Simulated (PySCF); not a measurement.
**C₂H₁₀BSi−: a tour of settings**

Aim: see how C₂H₁₀BSi− (`C[BH2-]C[SiH3]`) answers to the choice of functional, basis, grid and SCF options, and what happens with inputs that are wrong on purpose.

Computed with PySCF 2.14.0, with density-fitted response routines of our own, on a single molecule in the gas phase. Atoms are numbered from 0 throughout.

## 1. The molecule as given

14 atoms, charge -1, multiplicity 1; geometry from: GFN2-xTB.

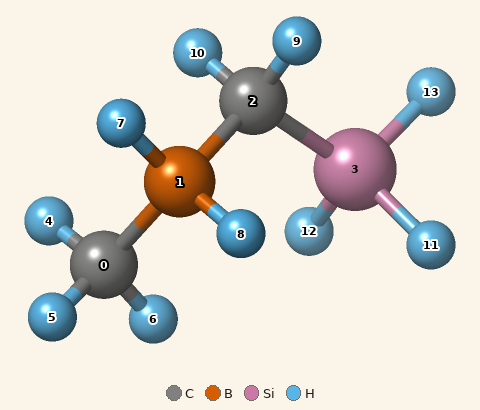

As it starts; carbon grey, boron orange, silicon pink, hydrogen blue, atoms numbered.

## 2. J couplings: B3LYP/aug-cc-pVDZ

What the job is given:

```
{"job": {"kind": "j", "xc": "B3LYP", "basis": "aug-cc-pVDZ"}, "charge": -1, "multiplicity": 1}
C     -1.732688     0.243516    -0.139984
B     -0.870632    -0.394354     1.105812
C      0.677598     0.245612     1.117873
Si     1.749418    -0.120194    -0.365935
H     -1.793970     1.335194    -0.087002
H     -2.762687    -0.127193    -0.158983
H     -1.292160    -0.000075    -1.110834
H     -1.406333    -0.113339     2.172641
H     -0.807041    -1.611759     1.000149
H      1.198981    -0.119298     2.013178
H      0.614517     1.334761     1.241121
H      1.851844    -1.543014    -0.741398
H      1.389246     0.597166    -1.606323
H      3.183228     0.272504    -0.182456
```

With the program's defaults for keys left out, this is: B3LYP/aug-cc-pVDZ indirect spin-spin coupling, non-relativistic, gas phase.

The run is started by

```sh
$ OMP_NUM_THREADS=1 python probes_run.py task.json out
```

This one command runs all jobs of the session in turn.

Log:

```text
coarse grid: 11088 points
cycle   1  E = -396.4726442778  dE = -8.606e-02  |g| = 6.694e-01  |ddm| = 1.183e+01
cycle   2  E = -396.1457933564  dE =  3.269e-01  |g| = 1.203e+00  |ddm| = 7.810e+00
cycle   3  E = -396.6222262222  dE = -4.764e-01  |g| = 5.302e-02  |ddm| = 6.510e+00
cycle   4  E = -396.6229770088  dE = -7.508e-04  |g| = 3.218e-02  |ddm| = 3.254e-01
cycle   5  E = -396.6232636237  dE = -2.866e-04  |g| = 1.098e-02  |ddm| = 9.811e-02
cycle   6  E = -396.6232960782  dE = -3.245e-05  |g| = 1.428e-03  |ddm| = 2.837e-02
cycle   7  E = -396.6232967473  dE = -6.690e-07  |g| = 3.663e-04  |ddm| = 8.245e-03
final grid: 99272 points
cycle   8  E = -396.6369161874  dE = -2.113e-05  |g| = 5.031e-03  |ddm| = 2.652e-01
cycle   9  E = -396.6369093142  dE =  6.873e-06  |g| = 7.062e-03  |ddm| = 3.259e-02
cycle  10  E = -396.6369230101  dE = -1.370e-05  |g| = 4.532e-04  |ddm| = 1.618e-02
cycle  11  E = -396.6369230734  dE = -6.331e-08  |g| = 1.156e-04  |ddm| = 2.253e-03
cycle  12  E = -396.6369230770  dE = -3.618e-09  |g| = 3.479e-05  |ddm| = 4.238e-04
cycle  13  E = -396.6369230773  dE = -3.330e-10  |g| = 1.140e-05  |ddm| = 1.347e-04
converged SCF energy = -396.6369230773

Indirect spin-spin couplings (Hz)
  i      j    bonds     total        FC       PSO       DSO        SD
  0 C    1 B    1     66.375    66.010    -0.259     0.171     0.453
  0 C    2 C    2      1.840     1.977    -0.164     0.027         -
  0 C    3 Si   3     -1.770    -1.798     0.023    -0.002     0.007
  0 C    4 H    1    132.140   129.935     1.617     0.589         -
  0 C    5 H    1    128.289   126.106     1.628     0.554         -
  0 C    6 H    1    130.887   128.687     1.591     0.609         -
  0 C    7 H    2     -1.348    -1.283    -0.003    -0.062         -
  0 C    8 H    2     -0.939    -0.897     0.011    -0.053         -
  0 C    9 H    3      7.825     7.960     0.190    -0.325         -
  0 C   10 H    3      1.963     1.914     0.006     0.043         -
  0 C   12 H    4      0.421     0.361    -0.036     0.097         -
  0 C   13 H    4     -0.208    -0.027     0.093    -0.274         -
  1 B    2 C    1     55.591    55.242    -0.248     0.211     0.386
  1 B    3 Si   2      1.005     0.885     0.063     0.007     0.050
  1 B    4 H    2     -3.018    -3.015     0.134    -0.240     0.103
  1 B    5 H    2     -3.235    -3.196     0.107    -0.254     0.108
  1 B    6 H    2     -3.038    -3.029     0.105    -0.214     0.100
  1 B    7 H    1     71.105    70.594    -0.392     0.845     0.058
  1 B    8 H    1     70.873    70.341    -0.399     0.873     0.058
  1 B    9 H    2     -3.978    -3.983     0.023    -0.105     0.087
  1 B   10 H    2     -3.562    -3.635     0.086    -0.107     0.094
  1 B   11 H    3      0.756     0.805    -0.006    -0.031    -0.012
  1 B   12 H    3     -0.297    -0.165     0.033    -0.154    -0.011
  1 B   13 H    3      4.378     4.683     0.127    -0.443     0.011
  2 C    3 Si   1    -69.568   -71.072     2.347    -0.066    -0.777
  2 C    4 H    3      2.478     2.406     0.006     0.066         -
  2 C    5 H    3      9.904    10.004     0.205    -0.304         -
  2 C    6 H    3      2.059     2.028    -0.014     0.046         -
  2 C    7 H    2     -0.887    -0.920     0.000     0.033         -
  2 C    8 H    2     -0.410    -0.455    -0.000     0.045         -
  2 C    9 H    1    134.841   132.357     1.686     0.798         -
  2 C   10 H    1    138.847   136.358     1.671     0.819         -
  2 C   11 H    2      4.247     4.508     0.042    -0.303         -
  2 C   12 H    2      3.299     3.582     0.018    -0.301         -
  2 C   13 H    2      0.420     0.731    -0.025    -0.286         -
  3 Si   7 H    3    -18.061   -18.011    -0.196     0.199    -0.052
  3 Si   8 H    3     -5.451    -5.468     0.006     0.001     0.011
  3 Si   9 H    2      6.777     6.464     0.309     0.138    -0.134
  3 Si  10 H    2      5.402     5.114     0.294     0.133    -0.140
  3 Si  11 H    1   -152.074  -152.377     0.469    -0.179     0.013
  3 Si  12 H    1   -144.460  -144.724     0.430    -0.184     0.019
  3 Si  13 H    1   -119.879  -120.060     0.297    -0.175     0.059
  4 H    5 H    2    -11.425   -11.207     2.296    -2.514         -
  4 H    6 H    2    -10.884   -10.752     2.233    -2.365         -
  4 H    7 H    3      2.950     2.988     0.331    -0.370         -
  4 H    8 H    3      7.811     8.449     1.359    -1.998         -
  4 H    9 H    4     -0.413    -0.085     0.876    -1.205         -
  4 H   10 H    4      0.342    -0.088    -0.712     1.142         -
  4 H   11 H    5     -0.413     0.022     0.492    -0.927         -
  4 H   12 H    5      0.219    -0.019    -0.102     0.339         -
  4 H   13 H    5     -0.510     0.031     0.334    -0.875         -
  5 H    6 H    2    -11.435   -11.245     2.279    -2.470         -
  5 H    7 H    3      2.277     2.328     0.318    -0.370         -
  5 H    8 H    3      2.170     2.208     0.339    -0.376         -
  5 H    9 H    4      0.610     0.985     1.023    -1.399         -
  5 H   10 H    4     -0.375    -0.073     0.905    -1.207         -
  5 H   11 H    5     -0.207    -0.007     0.444    -0.644         -
  5 H   13 H    5     -0.762    -0.168     0.593    -1.187         -
  6 H    7 H    3      8.285     8.923     1.353    -1.992         -
  6 H    8 H    3      3.119     3.086     0.274    -0.241         -
  6 H    9 H    4     -0.599    -0.170     0.946    -1.376         -
  6 H   10 H    4     -0.193    -0.151     0.394    -0.436         -
  6 H   12 H    5      1.329     0.639    -0.930     1.620         -
  6 H   13 H    5     -0.845     0.012     0.201    -1.058         -
  7 H    8 H    2     -6.778    -6.609     0.705    -0.873         -
  7 H    9 H    3      3.328     3.191     0.099     0.038         -
  7 H   10 H    3      3.183     3.076     0.179    -0.072         -
  7 H   11 H    4     -0.519    -0.176     0.525    -0.867         -
  7 H   12 H    4     -0.435    -0.016     0.582    -1.001         -
  7 H   13 H    4      0.262     0.791     0.549    -1.077         -
  8 H    9 H    3      1.913     1.813     0.251    -0.151         -
  8 H   10 H    3      6.565     7.155     1.282    -1.873         -
  8 H   11 H    4      0.591     0.236    -0.362     0.716         -
  8 H   12 H    4     -0.466    -0.041     0.293    -0.718         -
  8 H   13 H    4     -0.790    -0.019     0.393    -1.164         -
  9 H   10 H    2    -12.402   -12.667     2.117    -1.851         -
  9 H   11 H    3     -0.530    -0.023     0.329    -0.836         -
  9 H   12 H    3      8.157     9.653     0.912    -2.408         -
  9 H   13 H    3      2.119     2.304     0.114    -0.300         -
 10 H   11 H    3      7.615     9.124     0.931    -2.439         -
 10 H   12 H    3      1.239     1.500     0.140    -0.400         -
 10 H   13 H    3     -0.222     0.184     0.264    -0.671         -
 11 H   12 H    2     -0.721     0.551     0.471    -1.743         -
 11 H   13 H    2     -0.284     0.744     0.460    -1.488         -
 12 H   13 H    2     -0.844     0.139     0.444    -1.427         -
```

It took 31 s on 1 thread of Arm Neoverse V1, shared host; peak memory 0.74 GiB.

The basis is not made for couplings: without tight functions at the nuclei these values are rough.

Beyond four bonds or across contacts, the largest of 1 Hz or more: H6–H12 1.3 Hz.

Couplings of 1 Hz or more over one to four bonds, nine at most for each number, with means over like pairs (isotopes 11B, 13C, 1H, 29Si):

```
   pair  bonds  J (Hz)  Fermi contact (Hz)  dihedral (°)
Si3–H11      1  -138.8              -139.1             –
  C2–H9      1   136.8               134.4             –
  C0–H4      1   130.4               128.2             –
  B1–H7      1    71.0                70.5             –
 C2–Si3      1   -69.6               -71.1             –
  C0–B1      1    66.4                66.0             –
  B1–C2      1    55.6                55.2             –
 H9–H10      2   -12.4               -12.7             –
  H4–H5      2   -11.2               -11.1             –
  H7–H8      2    -6.8                -6.6             –
 Si3–H9      2     6.1                 5.8             –
  B1–H9      2    -3.8                -3.8             –
  B1–H4      2    -3.1                -3.1             –
 C2–H11      2     2.7                 2.9             –
  C0–C2      2     1.8                 2.0             –
  C0–H7      2    -1.1                -1.1             –
 Si3–H7      3   -11.8               -11.7             –
  H7–H9      3     4.9                 5.2             –
  C0–H9      3     4.9                 4.9             –
  C2–H4      3     4.8                 4.8             –
  H4–H7      3     4.4                 4.7             –
 H9–H11      3     3.1                 3.8             –
 H7–H10      3     2.5                 2.4           -60
 C0–Si3      3    -1.8                -1.8           -63
 B1–H11      3     1.6                 1.8             –
```

Where two rows join the same classes of atoms, they are different kinds of pair (such as cis and trans), each a mean over its own pairs alone.

Means hide unlike values in this fixed geometry: Si3–H7 from -18.1 to -5.5 Hz; C0–H9 from 2.0 to 7.8 Hz; C2–H4 from 2.1 to 9.9 Hz. They hold only if the pairs exchange fast.

The spin-dipole term was solved for some atoms only; pairs without it lack that part.

Quadrupole couplings from the field gradients of the same density:

```csv
atom,isotope,eQq/h (MHz),η
B1,11B,0.386,0.03
```

## 3. Shielding tensors: PBE0/pcSseg-1

Settings changed since step 2:

```diff
@@ -1,2 +1,2 @@
-{"job": {"kind": "j", "xc": "B3LYP", "basis": "aug-cc-pVDZ"}, "charge": -1, "multiplicity": 1}
+{"job": {"kind": "nmr", "xc": "PBE0", "basis": "pcSseg-1", "pop": false}, "charge": -1, "multiplicity": 1}
 C     -1.732688     0.243516    -0.139984
```

Method: GIAO PBE0/pcSseg-1 NMR shielding, non-relativistic, gas phase.

Log:

```text
coarse grid: 11088 points
cycle   1  E = -396.1571331655  dE = -1.124e-01  |g| = 6.194e-01  |ddm| = 3.041e+00
cycle   2  E = -396.0655055900  dE =  9.163e-02  |g| = 8.437e-01  |ddm| = 2.067e+00
cycle   3  E = -396.2838619076  dE = -2.184e-01  |g| = 5.026e-02  |ddm| = 1.241e+00
cycle   4  E = -396.2843514425  dE = -4.895e-04  |g| = 3.058e-02  |ddm| = 7.954e-02
cycle   5  E = -396.2845976652  dE = -2.462e-04  |g| = 5.244e-03  |ddm| = 3.192e-02
cycle   6  E = -396.2846047990  dE = -7.134e-06  |g| = 1.444e-03  |ddm| = 7.331e-03
final grid: 99272 points
cycle   7  E = -396.3070314021  dE = -2.353e-05  |g| = 7.144e-03  |ddm| = 2.063e-02
cycle   8  E = -396.3070219347  dE =  9.467e-06  |g| = 9.270e-03  |ddm| = 1.680e-02
cycle   9  E = -396.3070454391  dE = -2.350e-05  |g| = 3.435e-04  |ddm| = 9.501e-03
cycle  10  E = -396.3070454627  dE = -2.354e-08  |g| = 1.774e-04  |ddm| = 5.043e-04
cycle  11  E = -396.3070454709  dE = -8.228e-09  |g| = 1.965e-05  |ddm| = 1.745e-04
cycle  12  E = -396.3070454710  dE = -1.035e-10  |g| = 3.608e-06  |ddm| = 3.511e-05
converged SCF energy = -396.3070454710

GIAO shielding tensors (ppm)
atom      isotropic    diamagn.    paramagn.     s11        s22        s33       span
  0 C      179.265     246.265     -67.000    172.046    181.334    184.417     12.372
  1 B      129.865     180.997     -51.132    123.071    128.817    137.709     14.638
  2 C      185.918     247.697     -61.778    171.509    190.308    195.939     24.430
  3 Si     429.082     878.933    -449.852    376.340    405.575    505.330    128.990
  4 H       32.499      31.422       1.076     29.317     30.540     37.639      8.322
  5 H       32.013      30.540       1.473     28.364     29.095     38.579     10.215
  6 H       32.098      31.885       0.213     27.998     31.747     36.549      8.552
  7 H       30.084      29.752       0.332     26.584     29.959     33.708      7.123
  8 H       30.381      29.603       0.779     27.511     30.173     33.461      5.950
  9 H       31.881      30.322       1.559     26.780     29.903     38.961     12.181
 10 H       32.395      31.156       1.239     28.661     30.288     38.236      9.576
 11 H       28.310      29.677      -1.366     25.395     26.355     33.181      7.785
 12 H       28.001      29.955      -1.955     24.654     26.805     32.543      7.890
 13 H       27.941      29.254      -1.313     24.647     25.656     33.519      8.872
```

Run time: 10 s. Hardware: 1 thread of Arm Neoverse V1, shared host; peak memory 0.62 GiB.

The references, computed at this level on geometries of the same kind, shield at (ppm): ¹H TMS 31.72, ¹³C TMS 186.9, ²⁹Si TMS 349.2, ¹¹B BF3·OEt2 100.1. Their shielding less the atom's gives the shift. The references are single molecules in the gas phase. Atoms listed in one row are averaged.

```
        atoms                                environment  σ (ppm)  δ (ppm)
           C0                  methyl carbon bonded to B    179.3      7.7
           C2                 sp3 CH2 bonded to B and Si    185.9      1.0
H11, H12, H13          hydrogen on a silicon bonded to C    28.08     3.63
       H7, H8          hydrogen on a boron bonded to 2 C    30.23     1.48
      H9, H10  hydrogen on an sp3 CH2 bonded to B and Si    32.14    -0.42
   H4, H5, H6    hydrogen on a methyl carbon bonded to B    32.20    -0.49
           B1                   boron bonded to 2 C, 2 H    129.9    -29.8
          Si3                   silicon bonded to C, 3 H    429.1    -79.9
```

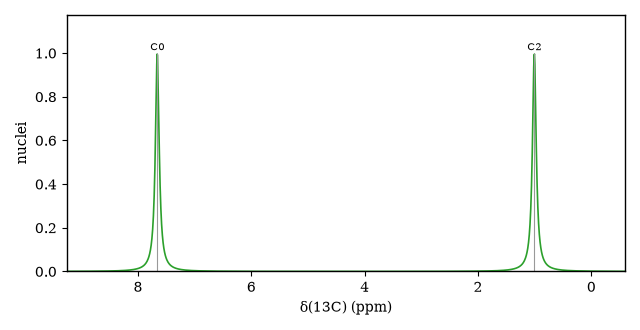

¹³C lines at the computed shifts, without couplings. Lines are broadened to a width of 0.08 ppm (Lorentzian).

## 4. NMR shieldings: BP86/6-31++G**

Settings changed since step 3:

```diff
@@ -1,2 +1,2 @@
-{"job": {"kind": "nmr", "xc": "PBE0", "basis": "pcSseg-1", "pop": false}, "charge": -1, "multiplicity": 1}
+{"job": {"kind": "nmr", "xc": "BP86", "basis": "6-31++G**", "pop": true}, "charge": -1, "multiplicity": 1}
 C     -1.732688     0.243516    -0.139984
```

With the program's defaults for keys left out, this is: GIAO BP86/6-31++G** NMR shielding, non-relativistic, gas phase.

Log:

```text
coarse grid: 11088 points
cycle   1  E = -396.4536936352  dE = -1.065e-01  |g| = 7.913e-01  |ddm| = 3.878e+00
cycle   2  E = -393.8113815588  dE =  2.642e+00  |g| = 2.475e+00  |ddm| = 4.316e+02
cycle   3  E = -396.6509952462  dE = -2.840e+00  |g| = 1.733e-01  |ddm| = 4.308e+02
cycle   4  E = -396.6637472758  dE = -1.275e-02  |g| = 7.635e-02  |ddm| = 2.663e+00
cycle   5  E = -396.6653888714  dE = -1.642e-03  |g| = 3.416e-02  |ddm| = 4.234e-01
cycle   6  E = -396.6657334912  dE = -3.446e-04  |g| = 6.648e-03  |ddm| = 1.238e-01
cycle   7  E = -396.6657454777  dE = -1.199e-05  |g| = 3.349e-03  |ddm| = 3.439e-02
cycle   8  E = -396.6657485897  dE = -3.112e-06  |g| = 6.264e-04  |ddm| = 1.029e-02
final grid: 99272 points
cycle   9  E = -396.6122998585  dE = -3.216e-05  |g| = 6.386e-03  |ddm| = 3.147e-01
cycle  10  E = -396.6122708982  dE =  2.896e-05  |g| = 1.164e-02  |ddm| = 8.258e-02
cycle  11  E = -396.6123108934  dE = -4.000e-05  |g| = 6.690e-04  |ddm| = 6.767e-02
cycle  12  E = -396.6123110829  dE = -1.895e-07  |g| = 2.255e-04  |ddm| = 4.100e-03
cycle  13  E = -396.6123110566  dE =  2.628e-08  |g| = 5.295e-05  |ddm| = 8.275e-04
cycle  14  E = -396.6123110512  dE =  5.383e-09  |g| = 1.077e-05  |ddm| = 2.424e-04
cycle  15  E = -396.6123110513  dE = -4.252e-11  |g| = 2.075e-06  |ddm| = 1.007e-04
converged SCF energy = -396.6123110513

GIAO shielding tensors (ppm)
atom      isotropic    diamagn.    paramagn.     s11        s22        s33       span
  0 C      186.138     266.700     -80.562    179.202    188.387    190.824     11.622
  1 B      131.225     158.460     -27.235    124.923    130.015    138.737     13.814
  2 C      187.765     269.704     -81.939    177.436    189.655    196.205     18.769
  3 Si     465.007     876.713    -411.706    416.666    446.940    531.416    114.750
  4 H       32.470      35.718      -3.248     29.634     30.708     37.067      7.433
  5 H       31.899      34.368      -2.469     28.389     29.393     37.914      9.525
  6 H       31.967      36.742      -4.775     28.072     31.802     36.025      7.954
  7 H       29.757      24.284       5.473     26.600     29.811     32.861      6.261
  8 H       30.035      23.919       6.116     27.433     30.027     32.645      5.212
  9 H       31.465      35.573      -4.108     26.692     29.946     37.758     11.066
 10 H       32.090      36.515      -4.425     28.753     30.255     37.261      8.508
 11 H       28.288      29.022      -0.735     25.431     26.423     33.009      7.578
 12 H       27.904      29.136      -1.233     24.569     26.790     32.352      7.783
 13 H       27.818      27.659       0.159     24.451     25.612     33.392      8.941
```

Run time: 22 s. Hardware: 1 thread of Arm Neoverse V1, shared host; peak memory 0.61 GiB.

Key values: σ C0 186.1, C2 187.8, B1 131.2, Si3 465.0, H11 28.00, H7 29.90 ppm (means over like atoms).

## 5. Ultraviolet spectrum: PBE0/def2-SVPD

Settings changed since step 4:

```diff
@@ -1,2 +1,2 @@
-{"job": {"kind": "nmr", "xc": "BP86", "basis": "6-31++G**", "pop": true}, "charge": -1, "multiplicity": 1}
+{"job": {"kind": "uv", "xc": "PBE0", "basis": "def2-SVPD", "nstates": 6, "ntriplets": 5, "tda": true, "scf": {"diis": false, "max_cycle": 95}}, "charge": -1, "multiplicity": 1}
 C     -1.732688     0.243516    -0.139984
```

Level: TDA PBE0/def2-SVPD, vertical, gas phase, core orbitals frozen in the response.

Log:

```text
final grid: 99272 points
cycle   1  E = -396.0480277657  dE = -1.397e-01  |g| = 5.967e-01  |ddm| = 4.030e+00
cycle   2  E = -395.9284142568  dE =  1.196e-01  |g| = 8.717e-01  |ddm| = 3.230e+00
cycle   3  E = -395.7665554405  dE =  1.619e-01  |g| = 1.185e+00  |ddm| = 3.495e+00
cycle   4  E = -393.4502153356  dE =  2.316e+00  |g| = 2.405e+00  |ddm| = 1.923e+02
cycle   5  E = -381.8058411554  dE =  1.164e+01  |g| = 5.824e+00  |ddm| = 1.922e+02
cycle   6  E = -332.7970842263  dE =  4.901e+01  |g| = 6.793e+00  |ddm| = 1.667e+02
cycle   7  E = -273.8973786925  dE =  5.890e+01  |g| = 1.435e+01  |ddm| = 1.770e+02
cycle   8  E = -278.5746963395  dE = -4.677e+00  |g| = 7.553e+00  |ddm| = 1.371e+02
cycle   9  E = -209.7047002569  dE =  6.887e+01  |g| = 1.282e+01  |ddm| = 1.494e+02
cycle  10  E = -239.6262372146  dE = -2.992e+01  |g| = 7.905e+00  |ddm| = 1.552e+02
[... 75 cycles left out ...]
cycle  86  E = -251.4575231236  dE = -7.745e+01  |g| = 7.985e+00  |ddm| = 2.170e+02
cycle  87  E = -174.0074933861  dE =  7.745e+01  |g| = 1.471e+01  |ddm| = 2.170e+02
cycle  88  E = -251.4575231236  dE = -7.745e+01  |g| = 7.985e+00  |ddm| = 2.170e+02
cycle  89  E = -174.0074933861  dE =  7.745e+01  |g| = 1.471e+01  |ddm| = 2.170e+02
cycle  90  E = -251.4575231236  dE = -7.745e+01  |g| = 7.985e+00  |ddm| = 2.170e+02
cycle  91  E = -174.0074933861  dE =  7.745e+01  |g| = 1.471e+01  |ddm| = 2.170e+02
cycle  92  E = -251.4575231236  dE = -7.745e+01  |g| = 7.985e+00  |ddm| = 2.170e+02
cycle  93  E = -174.0074933861  dE =  7.745e+01  |g| = 1.471e+01  |ddm| = 2.170e+02
cycle  94  E = -251.4575231236  dE = -7.745e+01  |g| = 7.985e+00  |ddm| = 2.170e+02
cycle  95  E = -174.0074933861  dE =  7.745e+01  |g| = 1.471e+01  |ddm| = 2.170e+02
SCF not converged, last energy = -174.0074933861
```

Run time: 74 s. Hardware: 1 thread of Arm Neoverse V1, shared host; peak memory 0.63 GiB.

Why it failed: The SCF swings between two densities 77.45 Eh apart: plain iteration without DIIS overshoots. The remedy is to turn DIIS on. Numbers printed on the way are no properties of the molecule.

(Continued in part 2 of 2.)
